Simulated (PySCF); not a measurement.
## Excited-state calculation of S₂F₂

- system: S₂F₂ (Thio-thionyl fluoride), SMILES FS(F)=S
- method: TDDFT CAM-B3LYP/def2-SVPD, vertical, gas phase, core orbitals frozen in the response (PySCF 2.14.0)

The geometry comes from this level: PBE0-D3(BJ)/def2-SVP.

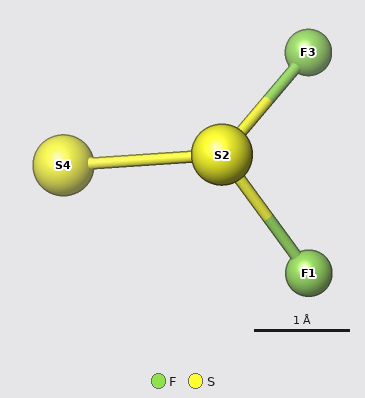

*The structure (ball-and-stick view, seen on its broad side; atoms are numbered from 1 in the order of the input).*

**Results in brief**

- outcome: converged
- total energy: −995.611568 hartree
- HOMO: −9.66 eV
- LUMO: −1.51 eV
- dipole moment: 1.25 D
- mean polarisability: 45.00 a.u.
- vertical ionisation energy: 10.76 eV
- vertical electron affinity: 0.55 eV
- lowest singlet excitation: 4.06 eV
- hardware: 1 CPU thread, shared host
- wall time: 12 s
- peak memory: 0.46 GiB

**Input file**
```
{"job": {"kind": "uv", "xc": "CAM-B3LYP", "basis": "def2-SVPD", "ip": true}, "charge": 0, "multiplicity": 1}
F      1.408679    -0.144507    -0.467377
S      0.128496     0.002123     0.534245
F     -0.344932     1.385481    -0.190978
S     -1.108953    -1.333527     0.093649
```

The first line tells a small driver script what to run in PySCF; the rest is the geometry in Å.

Launch command:
```bash
OMP_NUM_THREADS=1 python <driver script> task.json out
```

**Output**
```
coarse grid: 5424 points
cycle   1  E = -995.3939055006  dE =  6.955e-01  |g| = 7.575e-01  |ddm| = 2.476e+00
cycle   2  E = -995.2851197657  dE =  1.088e-01  |g| = 1.082e+00  |ddm| = 1.585e+00
cycle   3  E = -995.5186188919  dE = -2.335e-01  |g| = 4.040e-02  |ddm| = 9.222e-01
cycle   4  E = -995.5190088986  dE = -3.900e-04  |g| = 1.165e-02  |ddm| = 7.118e-02
cycle   5  E = -995.5190560938  dE = -4.720e-05  |g| = 2.716e-03  |ddm| = 1.877e-02
cycle   6  E = -995.5190592338  dE = -3.140e-06  |g| = 1.685e-03  |ddm| = 6.286e-03
final grid: 46704 points
cycle   7  E = -995.6115669447  dE = -3.900e-06  |g| = 1.613e-03  |ddm| = 1.025e-02
cycle   8  E = -995.6115665587  dE =  3.860e-07  |g| = 2.053e-03  |ddm| = 4.226e-03
cycle   9  E = -995.6115676814  dE = -1.123e-06  |g| = 1.754e-04  |ddm| = 2.471e-03
cycle  10  E = -995.6115676928  dE = -1.135e-08  |g| = 8.965e-05  |ddm| = 3.149e-04
cycle  11  E = -995.6115676960  dE = -3.235e-09  |g| = 4.932e-05  |ddm| = 1.777e-04
cycle  12  E = -995.6115676970  dE = -9.538e-10  |g| = 1.037e-05  |ddm| = 8.728e-05
```

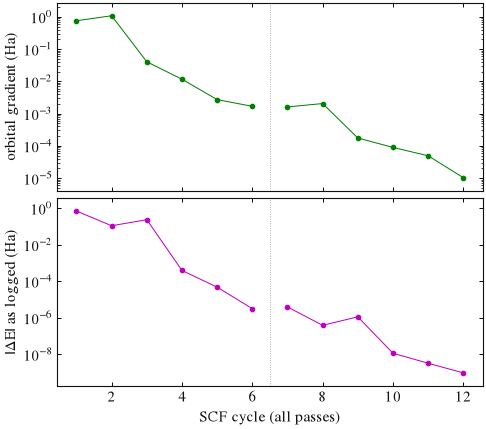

*Convergence of the self-consistent field: orbital gradient and size of the energy change against the SCF cycle. The dotted line marks the change from a coarse to the final integration grid.*

The first 6 cycles use a coarse grid, the final grid takes over at cycle 7, and the field converges after 12 cycles in all.

```
converged SCF energy = -995.6115676970

Static polarisability (au): isotropic 45.000, principal 35.867 39.228 59.905

Singlet excitations
state   eV       nm        f      main configurations
  1   4.0622    305.2   0.00263   H->L 0.98
  2   5.1356    241.4   0.00655   H-1->L 0.60, H->L+1 0.39
  3   6.0016    206.6   0.00110   H-1->L+1 0.97
  4   6.1692    201.0   0.03933   H->L+2 0.46, H->L+1 0.26, H-1->L 0.17
  5   6.3630    194.9   0.00294   H-2->L 0.97
  6   6.8041    182.2   0.18950   H->L+2 0.39, H->L+1 0.24, H-1->L 0.13
  7   7.0196    176.6   0.00047   H-1->L+2 0.84
  8   7.7710    159.5   0.05701   H->L+3 0.49, H-2->L+1 0.39
  9   7.8017    158.9   0.07978   H->L+3 0.43, H-2->L+1 0.41
 10   8.4280    147.1   0.10128   H-1->L+3 0.91

Triplet excitations (Tamm-Dancoff, eV): 3.5302 3.8732 4.8365 5.4294
Vertical ionisation energy (delta-SCF) = 10.7637 eV
Vertical electron affinity (delta-SCF) = 0.5492 eV
```

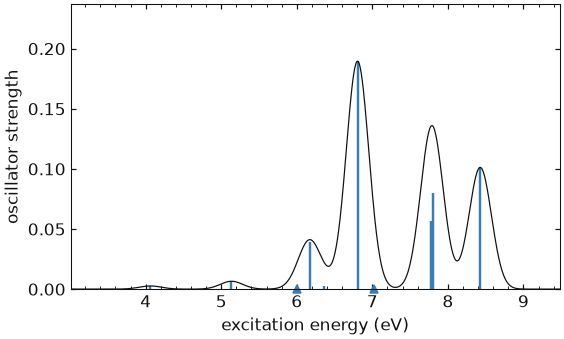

*Computed excitations as sticks (degenerate states added up, dark ones marked on the axis), with a Gaussian envelope of 0.35 eV full width at half maximum, scaled to the tallest.*

Of the 10 states the lowest lies at 4.06 eV (f = 0.003); the strongest line is at 6.80 eV, or 182 nm (f = 0.190).

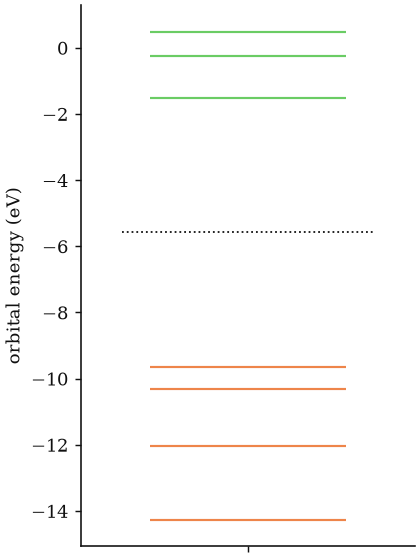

*Orbital energies near the frontier; the dotted line parts filled from empty levels, and levels within 0.02 eV of each other stand side by side.*

Highest filled −9.65 eV, lowest empty −1.51 eV, 8.14 eV apart.

Hardware used: one thread of AMD EPYC 9R14. The machine was shared with other jobs.
